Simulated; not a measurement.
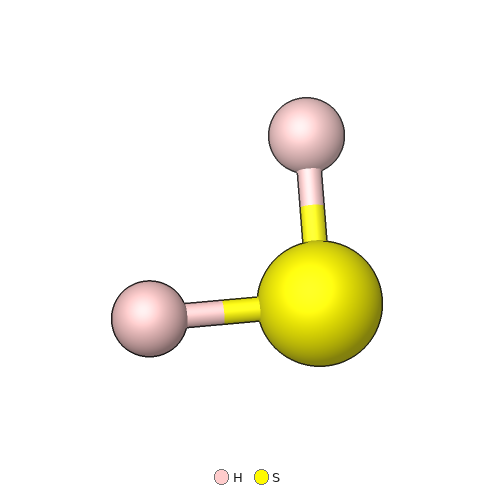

Rendered structure (ball-and-stick style).

The geometry was computed by an optimisation with PBE0-D4/def2-TZVP.

> Give the formula.

H2S, 3 atoms: 2 hydrogen and 1 sulfur.

> Count the bonded pairs by element.

2 S–H. Sticks follow a distance rule.

> Give the symmetry (Schoenflies symbol).

C2v.

The parts below concern this one geometry. Atoms keep their numbers from picture to picture.

Shape

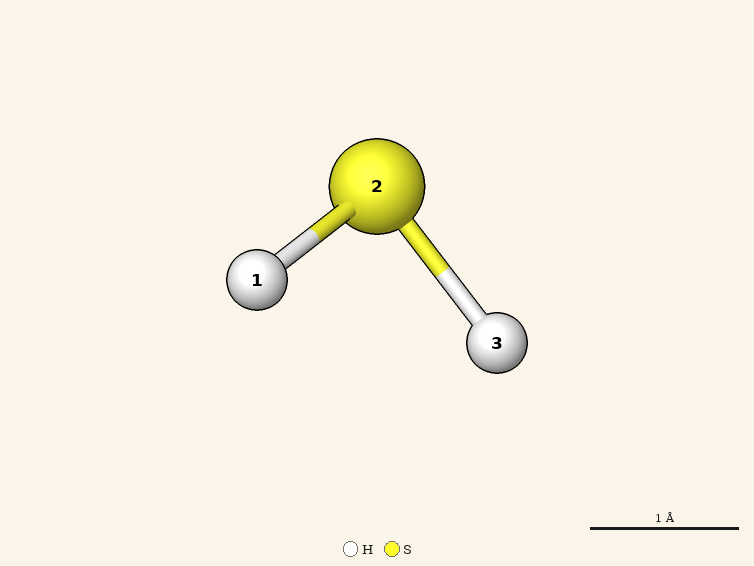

Give these bond angles: H1–S2–H3.

```json
{"angle": "H1–S2–H3", "degrees": "92.3"}
```

Electronic properties

Level of theory: RKS PBE0-D4/def2-TZVPP.

Predict the main results.

- HOMO energy (Kohn–Sham orbital): −7.49 eV
- LUMO energy (Kohn–Sham orbital): 0.60 eV
- HOMO–LUMO gap: 8.09 eV

Charges

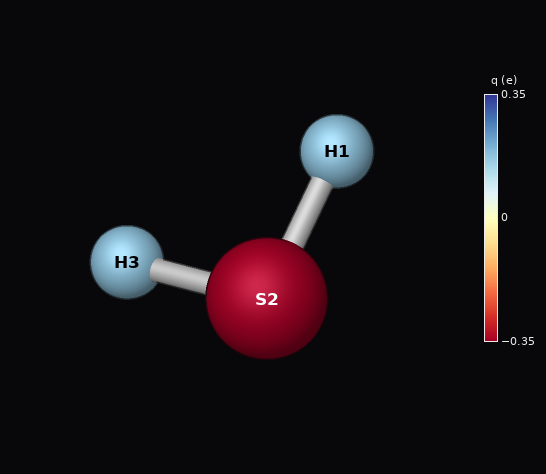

Atoms are coloured by their Mulliken charges. Properties computed with RKS PBE0-D4/def2-TZVP.

Give the Mulliken charges atom by atom.

```tsv
atom	value (e)
H1	0.17
S2	−0.35
H3	0.17
```

Dipole moment

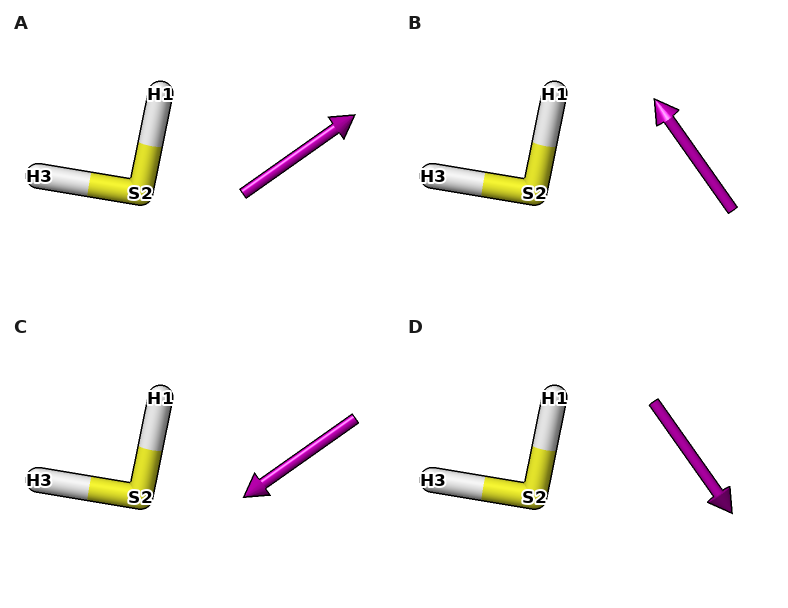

The same molecule four times, each with an arrow. Level of theory: RKS PBE0-D4/def2-TZVP.

> Which arrow points along the dipole moment, from the negative to the positive end?

B. The dipole moment is 1.16 D; it points from the side of S2 to the side of H1, H3 (the outermost atoms at the two ends).

Mulliken values depend strongly on the basis set and can even reverse the polarity of a bond.

Wall times with 3 atoms in the input: PBE0-D4/def2-TZVPP, 0.4 s; PBE0-D4/def2-TZVP relaxation, 2 s; PBE0-D4/def2-TZVP vibrational analysis, 2.9 s. They ran on 8 threads of Intel Xeon at 2.5 GHz. Launch command: `dft run in.yaml --threads 8 --pin off --events-out ev --progress --plain --max-ram 19148MiB`. The times give a sense of scale, and aren't a controlled comparison. The hosts were shared, and the program was a development build.
